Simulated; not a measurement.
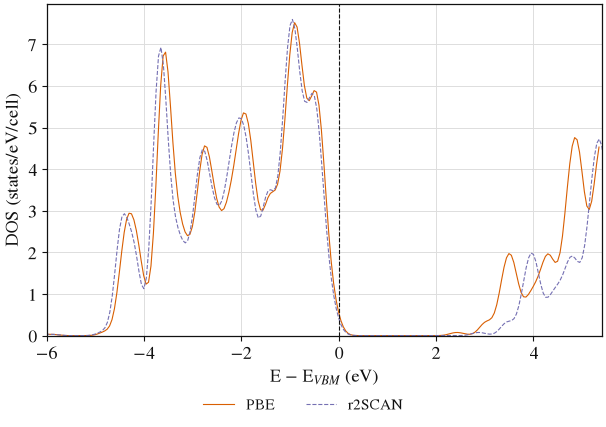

Total densities of states of HfPbO₃, space group P4/mmm (No. 123), 5 atoms in the cell, cubic perovskite type, epitaxial (xy) strain −1.5%, by two methods on the same cell. The curves are built from the levels of the k mesh with Gaussians 0.3 eV wide, which also blur the band edges. Each is counted from its own valence-band top.

Q: What changes from one method to the other?

A: PBE gives a gap of 2.39 eV and r2SCAN gives a gap of 2.84 eV.

Settings. PBE: DFT, PBE, plane waves, PAW, no spin polarisation, 6×6×6 k mesh, 420 eV cutoff. r2SCAN: DFT, r2SCAN, plane waves, PAW, no spin polarisation, 6×6×6 k mesh, 500 eV cutoff.

Spin-orbit coupling is left out, which matters for Pb and Hf.

Run times: of two timed runs behind this (inputs of 5 atoms), the shorter took 5.2 s of wall time and the longer 11 s, on 4 threads of Intel Xeon at 2.5 GHz (Skylake/Cascade Lake). The hosts were shared, so the times are rough. The program was a development build.
